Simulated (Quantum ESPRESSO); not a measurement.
# Pt (Fm-3m): phonons and their coupling to the electrons, part 2 of 3

Aim: phonons of metallic Pt (Fm-3m) and how strongly they couple to the electrons.

Quantum ESPRESSO 7.5; DFT PBE, scalar-relativistic, plane waves, PseudoDojo norm-conserving pseudopotentials.

So far. Step 2 (A probe with smearing): No gap opens on this mesh, so smearing is kept; the start stands at 9.0 GPa. Step 4 (Ground state): The cell stands at -0.005 GPa, close enough for phonons. The relaxed cell has a = 3.967 Å (conventional setting).

### 7. Linear response on the mesh

Linear response treats each wavevector in the unit cell, with no supercell; the 4×4×4 mesh fixes the range of the force constants to be had. The change of the potential is kept for the electron-phonon matrix elements.

File ph.in:

```
phonons
&INPUTPH
  prefix          = 'x'
  outdir          = './tmp'
  fildyn          = 'x.dyn'
  tr2_ph          = 1.0d-18
  alpha_mix(1)    = 0.4
  nmix_ph         = 8
  ldisp           = .true.
  nq1             = 4
  nq2             = 4
  nq3             = 4
  electron_phonon = 'interpolated'
  fildvscf        = 'dvscf'
  el_ph_sigma     = 0.005
  el_ph_nsigma    = 10
/
```

Launch:

```sh
$ OMP_NUM_THREADS=1 mpirun -n 8 ph.x -nk 8 -in ph.in > ph.out
```

Numbers of over 12 decimals in the logs are rounded to 6 here.

The program printed:

```text
[banners, grids, parts of the stress and lines that vanish by symmetry left out]
[banner, memory and clock lines left out]
Program PHONON v.7.5

     ./tmp/x.save/

     IMPORTANT: XC functional enforced from input :
     Exchange-correlation= PBE
                           (   1   4   3   4   0   0   0)
     Any further DFT definition will be discarded
     Please, verify this is what you really want

     G-vector sticks info

     Reading collected, re-writing distributed wavefunctions in ./tmp/

     Dynamical matrices for ( 4, 4, 4)  uniform grid of q-points
     (   8 q-points):
       N         xq(1)         xq(2)         xq(3)
       1   0.000000000   0.000000000   0.000000000
       2   0.176776695   0.176776695  -0.176776695
[...]
Number and degeneracy of irreps per q-point
       N         xq(1)         xq(2)         xq(3)   N irreps
       1   0.000000000   0.000000000   0.000000000       1
        3
       2   0.176776695   0.176776695  -0.176776695       2
        1   2
[...]
1   2
[...]
1   2
[...]
No degeneracy
[...]
No degeneracy
       7  -0.707106781   0.000000000   0.000000000       2
        1   2
       8  -0.707106781   0.353553391   0.000000000       2
        1   2

     Saving dvscf to file. Distribute only q points, not irreducible representations.

     Calculation of q =    0.0000000   0.0000000   0.0000000

     phonons

     bravais-lattice index     =            0
     lattice parameter (alat)  =       5.3004  a.u.
     unit-cell volume          =     105.2960 (a.u.)^3
     number of atoms/cell      =            1
     number of atomic types    =            1
     kinetic-energy cut-off    =      84.0000  Ry
     charge density cut-off    =     336.0000  Ry
     convergence threshold     =      1.0E-18
     beta                      =       0.4000
     number of iterations used =            8
     Exchange-correlation= PBE
                           (   1   4   3   4   0   0   0)

     celldm(1)=    5.30040  celldm(2)=    0.00000  celldm(3)=    0.00000
     celldm(4)=    0.00000  celldm(5)=    0.00000  celldm(6)=    0.00000

     crystal axes: (cart. coord. in units of alat)
               a(1) = (  0.0000  0.7071  0.7071 )
               a(2) = (  0.7071  0.0000  0.7071 )
               a(3) = (  0.7071  0.7071  0.0000 )

     reciprocal axes: (cart. coord. in units 2 pi/alat)
               b(1) = ( -0.7071  0.7071  0.7071 )
               b(2) = (  0.7071 -0.7071  0.7071 )
               b(3) = (  0.7071  0.7071 -0.7071 )

     Atoms inside the unit cell:

     Cartesian axes

     site n.  atom      mass           positions (alat units)
        1  Pt    195.0840   tau(    1) = (    0.00000    0.00000    0.00000  )

     Computing dynamical matrix for
                    q = (   0.0000000   0.0000000   0.0000000 )

     49 Sym.Ops. (with q -> -q+G )

     G cutoff =  239.1099  (  10969 G-vectors)     FFT grid: ( 32, 32, 32)

     number of k points=   145  Marzari-Vanderbilt smearing, width (Ry)=  0.0200

     PseudoPot. # 1 for Pt read from file:
     ./pseudo/Pt.upf
     Pseudo is Norm-conserving + core correction, Zval = 18.0

     Mode symmetry, O_h (m-3m)  point group:

     Atomic displacements:
     There are    1 irreducible representations

     Representation     1      3 modes -  To be done

     Alpha used in Ewald sum =   2.8000

     Representation #   1 modes #   1   2   3

     Self-consistent Calculation
      iter #   1   av.it.:   8.4
      thresh= 1.000E-02 alpha_mix =  0.400 |ddv_scf|^2 =  1.016E-05
      iter #   2   av.it.:  11.4
      thresh= 3.187E-04 alpha_mix =  0.400 |ddv_scf|^2 =  9.747E-07
[...]
End of self-consistent calculation

     Convergence has been achieved

     Number of q in the star =    1
     List of q in the star:
[...]
Diagonalizing the dynamical matrix

     q = (    0.000000000   0.000000000   0.000000000 )

 **************************************************************************
     freq (    1) =      -0.015196 [THz] =      -0.506888 [cm-1]
     freq (    2) =      -0.015196 [THz] =      -0.506888 [cm-1]
     freq (    3) =      -0.015196 [THz] =      -0.506888 [cm-1]
 **************************************************************************

     Mode symmetry, O_h (m-3m)  point group:

     freq (   1-   3) =         -0.5  [cm-1]   --> T_1u G_15  G_4- I
     Electron-phonon interaction  ...

     [... narrower broadenings left out ...]
     Gaussian Broadening:   0.020 Ry, ngauss=   0
     DOS = 11.927851 states/spin/Ry/Unit Cell at Ef= 22.540278 eV
     lambda(    1)=  0.0000   gamma=    0.06 GHz
     lambda(    2)=  0.0000   gamma=    0.05 GHz
     lambda(    3)=  0.0000   gamma=    0.05 GHz
     [... wider broadenings left out ...]

     Number of q in the star =    1
     List of q in the star:
[...]
Calculation of q =    0.1767767   0.1767767  -0.1767767
     [... set-up and bands at k+q left out ...]

     Mode symmetry, C_3v (3m)   point group:

     Atomic displacements:
     There are    2 irreducible representations

     Representation     1      1 modes -  To be done

[...]
Message from routine init_vloc:
     Interpolation table for Vloc re-allocated

     Alpha used in Ewald sum =   2.8000

     Representation #   1 mode #   1

     Self-consistent Calculation

[...]
[... iterations left out ...]
[...]
End of self-consistent calculation

     Convergence has been achieved

     Representation #   2 modes #   2   3

[...]
[... iterations left out ...]
[...]
Convergence has been achieved

[...]
Diagonalizing the dynamical matrix

     q = (    0.176776695   0.176776695  -0.176776695 )

[...]
freq (    1) =       1.525444 [THz] =      50.883348 [cm-1]
     freq (    2) =       1.525444 [THz] =      50.883348 [cm-1]
     freq (    3) =       3.762269 [THz] =     125.495788 [cm-1]
[...]
Mode symmetry, C_3v (3m)   point group:

     freq (   1-   2) =         50.9  [cm-1]   --> E    L_3
     freq (   3-   3) =        125.5  [cm-1]   --> A_1  L_1
     Electron-phonon interaction  ...

     [... narrower broadenings left out ...]
     Gaussian Broadening:   0.020 Ry, ngauss=   0
     DOS = 11.927851 states/spin/Ry/Unit Cell at Ef= 22.540278 eV
     lambda(    1)=  0.2616   gamma=    6.93 GHz
     lambda(    2)=  0.2642   gamma=    7.00 GHz
     lambda(    3)=  0.0830   gamma=   13.38 GHz
     [... wider broadenings left out ...]

[...]
[... set-up and bands at k+q left out ...]

     Mode symmetry, D_3d (-3m)  point group:

[...]
Representation #   1 mode #   1

[...]
Convergence has been achieved

     Representation #   2 modes #   2   3

[...]
Convergence has been achieved

[...]
q = (   -0.353553391  -0.353553391   0.353553391 )

[...]
freq (    1) =       2.720312 [THz] =      90.739849 [cm-1]
     freq (    2) =       2.720312 [THz] =      90.739849 [cm-1]
     freq (    3) =       5.580294 [THz] =     186.138569 [cm-1]
[...]
Mode symmetry, D_3d (-3m)  point group:

     freq (   1-   2) =         90.7  [cm-1]   --> E_u  L_3'
     freq (   3-   3) =        186.1  [cm-1]   --> A_2u L_2'
[...]
lambda(    1)=  0.1049   gamma=    8.84 GHz
     lambda(    2)=  0.1043   gamma=    8.79 GHz
     lambda(    3)=  0.0296   gamma=   10.50 GHz
[...]
Mode symmetry, C_4v (4mm)  point group:

[...]
Convergence has been achieved

     Representation #   2 modes #   2   3

[...]
Convergence has been achieved

[...]
q = (    0.353553391   0.000000000   0.000000000 )

[...]
freq (    1) =       2.202108 [THz] =      73.454411 [cm-1]
     freq (    2) =       2.202108 [THz] =      73.454411 [cm-1]
     freq (    3) =       3.869845 [THz] =     129.084145 [cm-1]
[...]
Mode symmetry, C_4v (4mm)  point group:

     freq (   1-   2) =         73.5  [cm-1]   --> E    G_5 D_5
     freq (   3-   3) =        129.1  [cm-1]   --> A_1  G_1 D_1
[...]
lambda(    1)=  0.1545   gamma=    8.53 GHz
     lambda(    2)=  0.1535   gamma=    8.48 GHz
     lambda(    3)=  0.1157   gamma=   19.73 GHz
[...]
Mode symmetry, C_s (m)     point group:

[...]
Convergence has been achieved

[...]
Convergence has been achieved

[...]
Convergence has been achieved

[...]
q = (   -0.176776695  -0.530330086   0.530330086 )

[...]
freq (    1) =       3.049983 [THz] =     101.736475 [cm-1]
     freq (    2) =       3.170452 [THz] =     105.754896 [cm-1]
     freq (    3) =       5.062157 [THz] =     168.855366 [cm-1]
[...]
Mode symmetry, C_s (m)     point group:

     freq (   1-   1) =        101.7  [cm-1]   --> A''
     freq (   2-   2) =        105.8  [cm-1]   --> A'
     freq (   3-   3) =        168.9  [cm-1]   --> A'
[...]
lambda(    1)=  0.1148   gamma=   12.16 GHz
     lambda(    2)=  0.2207   gamma=   25.27 GHz
     lambda(    3)=  0.0441   gamma=   12.88 GHz
[...]
Mode symmetry, C_2v (mm2)  point group:

[...]
Convergence has been achieved

[...]
Convergence has been achieved

[...]
Convergence has been achieved

[...]
q = (    0.000000000  -0.353553391   0.353553391 )

[...]
freq (    1) =       2.119145 [THz] =      70.687076 [cm-1]
     freq (    2) =       3.159350 [THz] =     105.384582 [cm-1]
     freq (    3) =       4.705273 [THz] =     156.951028 [cm-1]
[...]
Mode symmetry, C_2v (mm2)  point group:

     freq (   1-   1) =         70.7  [cm-1]   --> B_1  D_3  S_3
     freq (   2-   2) =        105.4  [cm-1]   --> B_2  D_4  S_4
     freq (   3-   3) =        157.0  [cm-1]   --> A_1  D_1  S_1
[...]
lambda(    1)=  0.3582   gamma=   18.32 GHz
     lambda(    2)=  0.1609   gamma=   18.29 GHz
     lambda(    3)=  0.0638   gamma=   16.10 GHz
[...]
Calculation of q =   -0.7071068   0.0000000   0.0000000
     [... set-up and bands at k+q left out ...]

     Mode symmetry, D_4h(4/mmm) point group:

     Atomic displacements:
     There are    2 irreducible representations

[...]
Alpha used in Ewald sum =   2.8000

     Representation #   1 mode #   1

[...]
Convergence has been achieved

     Representation #   2 modes #   2   3

[...]
Convergence has been achieved

[...]
Diagonalizing the dynamical matrix

     q = (   -0.707106781   0.000000000   0.000000000 )

[...]
freq (    1) =       3.626555 [THz] =     120.968846 [cm-1]
     freq (    2) =       3.626555 [THz] =     120.968846 [cm-1]
     freq (    3) =       5.458877 [THz] =     182.088552 [cm-1]
[...]
Mode symmetry, D_4h(4/mmm) point group:

     freq (   1-   2) =        121.0  [cm-1]   --> E_u  X_5' M_5'
     freq (   3-   3) =        182.1  [cm-1]   --> A_2u X_4' M_4'
     Electron-phonon interaction  ...

     [... narrower broadenings left out ...]
     Gaussian Broadening:   0.020 Ry, ngauss=   0
     DOS = 11.927851 states/spin/Ry/Unit Cell at Ef= 22.540278 eV
     lambda(    1)=  0.1405   gamma=   21.05 GHz
     lambda(    2)=  0.1425   gamma=   21.35 GHz
     lambda(    3)=  0.0637   gamma=   21.62 GHz
     [... wider broadenings left out ...]

[...]
Calculation of q =   -0.7071068   0.3535534   0.0000000
     [... set-up and bands at k+q left out ...]

     Mode symmetry, D_2d (-42m) point group:

     Atomic displacements:
     There are    2 irreducible representations

     Representation     1      1 modes -  To be done

     Representation     2      2 modes -  To be done

     Alpha used in Ewald sum =   2.8000

     Representation #   1 mode #   1

     Self-consistent Calculation

[...]
[... iterations left out ...]
[...]
End of self-consistent calculation

     Convergence has been achieved

     Representation #   2 modes #   2   3

     Self-consistent Calculation

      iter #   1   av.it.:   9.4
      thresh= 1.000E-02 alpha_mix =  0.400 |ddv_scf|^2 =  1.834E-04

      [... iterations left out ...]
      iter #  11   av.it.:  13.0
      thresh= 1.686E-10 alpha_mix =  0.400 |ddv_scf|^2 =  2.404E-20

     End of self-consistent calculation

     Convergence has been achieved

     Number of q in the star =    6
     List of q in the star:
[...]
Diagonalizing the dynamical matrix

     q = (   -0.707106781   0.353553391   0.000000000 )

 **************************************************************************
     freq (    1) =       2.965968 [THz] =      98.934056 [cm-1]
     freq (    2) =       4.386387 [THz] =     146.314122 [cm-1]
     freq (    3) =       4.386387 [THz] =     146.314122 [cm-1]
 **************************************************************************

     Mode symmetry, D_2d (-42m) point group:

     freq (   1-   1) =         98.9  [cm-1]   --> B_2  X_3  W_2
     freq (   2-   3) =        146.3  [cm-1]   --> E    X_5  W_3
     Electron-phonon interaction  ...

     [... narrower broadenings left out ...]
     Gaussian Broadening:   0.020 Ry, ngauss=   0
     DOS = 11.927851 states/spin/Ry/Unit Cell at Ef= 22.540278 eV
     lambda(    1)=  0.2929   gamma=   29.34 GHz
     lambda(    2)=  0.0817   gamma=   17.90 GHz
     lambda(    3)=  0.0813   gamma=   17.81 GHz
     [... wider broadenings left out ...]

     Number of q in the star =    6
     List of q in the star:
[...]
5   0.353553391   0.000000000  -0.707106781
          6  -0.353553391   0.000000000   0.707106781


[key lines of the parts left out:]
the Fermi energy is    22.5289 ev
```

The job ended after 33 min (8 MPI ranks of Arm Neoverse V2, shared host).

Numbers from this step:

- largest acoustic frequency at the zone centre before the sum rule: -0.51 cm⁻¹
- lowest mode on the q mesh (acoustic ones at the zone centre apart): 50.88 cm⁻¹

Frequencies (cm⁻¹) at each irreducible wavevector; negative means imaginary. Frequencies by wavevector:

| q (fractions) | star | mode 1 | mode 2 | mode 3 |
| --- | --- | --- | --- | --- |
| 0 0 0 | 1 | -0.51 | -0.51 | -0.51 |
| 0 0 0.25 | 8 | 50.88 | 50.88 | 125.5 |
| 0 0 -0.5 | 4 | 90.74 | 90.74 | 186.1 |
| 0 0.25 0.25 | 6 | 73.45 | 73.45 | 129.1 |
| 0 0.25 -0.5 | 24 | 101.7 | 105.8 | 168.9 |
| 0 0.25 -0.25 | 12 | 70.69 | 105.4 | 156.9 |
| 0 -0.5 -0.5 | 3 | 121 | 121 | 182.1 |
| 0.25 -0.5 -0.25 | 6 | 98.93 | 146.3 | 146.3 |

Couplings of single modes at a Gaussian broadening of 0.02 Ry, as ph.x prints them; it sets λ to zero for modes under 20 cm⁻¹. Mode couplings:

| q (fractions) | mode | frequency (cm⁻¹) | λ | linewidth γ (GHz) |
| --- | --- | --- | --- | --- |
| 0 0 0.25 | 1 | 50.88 | 0.2616 | 6.93 |
| 0 0 0.25 | 2 | 50.88 | 0.2642 | 7 |
| 0 0 0.25 | 3 | 125.5 | 0.083 | 13.38 |
| 0 0 -0.5 | 1 | 90.74 | 0.1049 | 8.84 |
| 0 0 -0.5 | 2 | 90.74 | 0.1043 | 8.79 |
| 0 0 -0.5 | 3 | 186.1 | 0.0296 | 10.5 |
| 0 0.25 0.25 | 1 | 73.45 | 0.1545 | 8.53 |
| 0 0.25 0.25 | 2 | 73.45 | 0.1535 | 8.48 |
| 0 0.25 0.25 | 3 | 129.1 | 0.1157 | 19.73 |
| 0 0.25 -0.5 | 1 | 101.7 | 0.1148 | 12.16 |
| 0 0.25 -0.5 | 2 | 105.8 | 0.2207 | 25.27 |
| 0 0.25 -0.5 | 3 | 168.9 | 0.0441 | 12.88 |
| 0 0.25 -0.25 | 1 | 70.69 | 0.3582 | 18.32 |
| 0 0.25 -0.25 | 2 | 105.4 | 0.1609 | 18.29 |
| 0 0.25 -0.25 | 3 | 156.9 | 0.0638 | 16.1 |
| 0 -0.5 -0.5 | 1 | 121 | 0.1405 | 21.05 |
| 0 -0.5 -0.5 | 2 | 121 | 0.1425 | 21.35 |
| 0 -0.5 -0.5 | 3 | 182.1 | 0.0637 | 21.62 |
| 0.25 -0.5 -0.25 | 1 | 98.93 | 0.2929 | 29.34 |
| 0.25 -0.5 -0.25 | 2 | 146.3 | 0.0817 | 17.9 |
| 0.25 -0.5 -0.25 | 3 | 146.3 | 0.0813 | 17.81 |

The acoustic modes at Γ come out as far as 0.5 cm⁻¹ from zero, where they should vanish, a small numerical error.

### 8. Force constants in real space

The dynamical matrices of the mesh are Fourier-transformed to force constants in real space.

File q2r.in:

```
&INPUT
  fildyn = 'x.dyn'
  zasr   = 'crystal'
  flfrc  = 'x.fc'
  la2F   = .true.
/
```

Launch:

```sh
$ q2r.x < q2r.in > q2r.out
```

The program printed:

```text
[banners, grids, parts of the stress and lines that vanish by symmetry left out]
[banner, memory and clock lines left out]
Program Q2R v.7.5

  reading grid info from file x.dyn0

  reading force constants from file x.dyn1
  Dielectric Tensor not found
  nqs=            1
 q=   0.00000000  0.00000000  0.00000000
  reading force constants from file x.dyn2
  nqs=            8
 q=   0.17677670  0.17677670 -0.17677670
[...]
reading force constants from file x.dyn7
  nqs=            3
[...]
reading force constants from file x.dyn8
  nqs=            6
[...]
q=   0.35355339 -0.00000000 -0.70710678
 q=  -0.35355339 -0.00000000  0.70710678

      q-space grid ok, #points =   64

      fft-check success (sum of imaginary terms < 10^-12)

   Preparing gamma for a2F

 Broadening =      0.005
      q-space grid ok, #points =   64

      fft-check success (sum of imaginary terms < 10^-12)

 Broadening =      0.010
[...]
Broadening =      0.045
      q-space grid ok, #points =   64

      fft-check success (sum of imaginary terms < 10^-12)

 Broadening =      0.050
      q-space grid ok, #points =   64

      fft-check success (sum of imaginary terms < 10^-12)
```

It took 0.48 s on 1 thread.

### 9. Dispersion

From the force constants any wavevector is cheap; points of the mesh come back as solved, but for the sum rule and, in polar crystals, the LO-TO term at Γ; the rest is interpolation.

File matdyn.in:

```
&INPUT
  asr              = 'crystal'
  flfrc            = 'x.fc'
  flfrq            = 'x.freq'
  flvec            = 'x.modes'
  q_in_band_form   = .true.
  q_in_cryst_coord = .true.
/
8
  0.0000000   0.0000000   0.0000000  12  ! GAMMA
  0.5000000   0.0000000   0.5000000  12  ! X
  0.6250000   0.2500000   0.6250000   1  ! U
  0.3750000   0.3750000   0.7500000  12  ! K
  0.0000000   0.0000000   0.0000000  12  ! GAMMA
  0.5000000   0.5000000   0.5000000  12  ! L
  0.5000000   0.2500000   0.7500000  12  ! W
  0.5000000   0.0000000   0.5000000   1  ! X
```

Launch:

```sh
$ matdyn.x -in matdyn.in > matdyn.out
```

The program printed:

```text
[banner, memory and clock lines left out]
Program MATDYN v.7.5

 mass for atomic type   1 not given; uses mass from file x.fc
 Norm of the difference between old and new effective charges:    0.000000

 Norm of the difference between old and new force-constants:   8.20559e-07

     Message from routine matdyn:
     Z* not found in file x.fc, TO-LO splitting at q=0 will be absent!
     Message from routine matdyn:
     Z* not found in file x.fc, TO-LO splitting at q=0 will be absent!

Note: The following floating-point exceptions are signalling: IEEE_UNDERFLOW_FLAG
```

It took 0.47 s on 1 thread.

This step gave:

| Property | Result |
| --- | --- |
| lowest frequency on the path | 0 cm⁻¹ |
| mean frequency | 112.6 cm⁻¹ |
| Debye temperature (second moment) | 221 K |
| logarithmic mean frequency | 104.5 cm⁻¹ |

Matdyn.x, sum rule crystal. The phonon branches at the labelled points (cm⁻¹):

| point | branch 1 | branch 2 | branch 3 |
| --- | --- | --- | --- |
| Γ | 0 | 0 | 0 |
| X | 121 | 121 | 182 |
| U | 108 | 132 | 159 |
| jump to K | 108 | 132 | 159 |
| Γ | 0 | 0 | 0 |
| L | 91 | 91 | 186 |
| W | 99 | 146 | 146 |
| X | 121 | 121 | 182 |

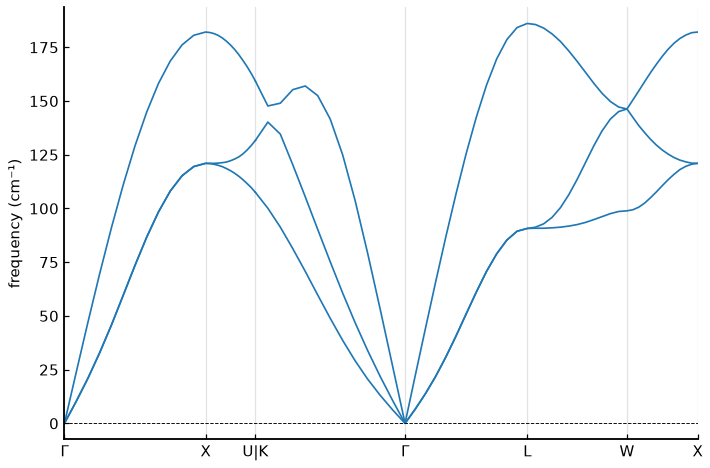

Phonon branches along the path.

Lowest modes at the softest wavevector of the mesh; phase exp(i q.(R + tau)). Modes at q = (0.000, 0.250, 0.000):

| mode | frequency (cm⁻¹) |
| --- | --- |
| 1 | 50.9 |
| 2 | 50.9 |
| 3 | 125.5 |

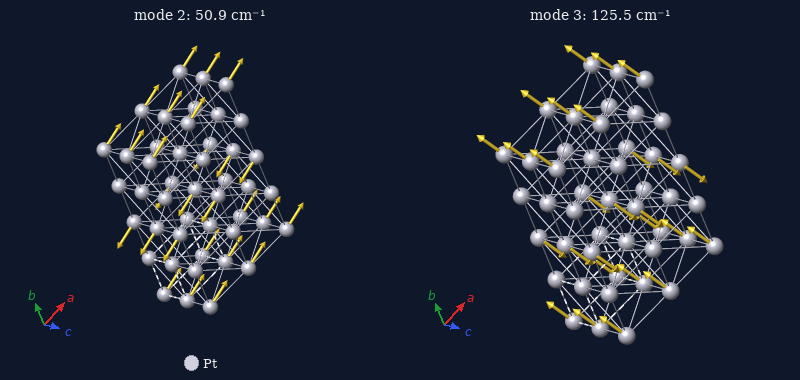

Displacement patterns of modes 2 and 3 at q = (0.000, 0.250, 0.000); arrows are exaggerated. 2×4×2 cells are drawn. The axes are those of the cell as run, not the conventional ones. Some periodic images of atoms are drawn too.

Force constants by pair (phonopy on the run's constants); pairs near half the supercell's span include their periodic images. Pair force constants, by row:

| atom | neighbour | distance (Å) | third of the trace (eV/Å²) | along the pair's line (eV/Å²) |
| --- | --- | --- | --- | --- |
| Pt1 | itself | 0 | 10.2 | – |
| Pt1 | Pt | 2.805 | -0.8564 | -3.133 |
| Pt1 | Pt | 3.967 | -0.0748 | -0.286 |
| Pt1 | Pt | 4.858 | -0.0453 | -0.1799 |
| Pt1 | Pt | 5.61 | 0.2566 | 0.714 |
| Pt1 | Pt | 6.272 | 0.014 | 0.0139 |
| Pt1 | Pt | 6.87 | -0.0325 | -0.0325 |

Harmonic mean-square displacement, third of the trace. Mean-square displacements:

| T (K) | Pt1 U_eq (Å²) |
| --- | --- |
| 0 | 9.20e-4 |
| 100 | 0.00218 |
| 300 | 0.00602 |
| 600 | 0.01193 |

Mode patterns, pair constants, displacements and means over the zone were worked out by phonopy from the force constants of q2r.x.

All branches are real along the path.

[end of part 2 of 3]

[Host names and launcher messages were left out of these logs when they were recorded.]

[Logs are printed without paths, hosts, clocks, repeated set-up lines and the standing remarks that a program may print on its own settings, such as how far it seeks lower states.]

[Hosts, paths, dates, database ids (printed as entryN), source tags and the programs' standing remarks are cut or masked in the printed files.]
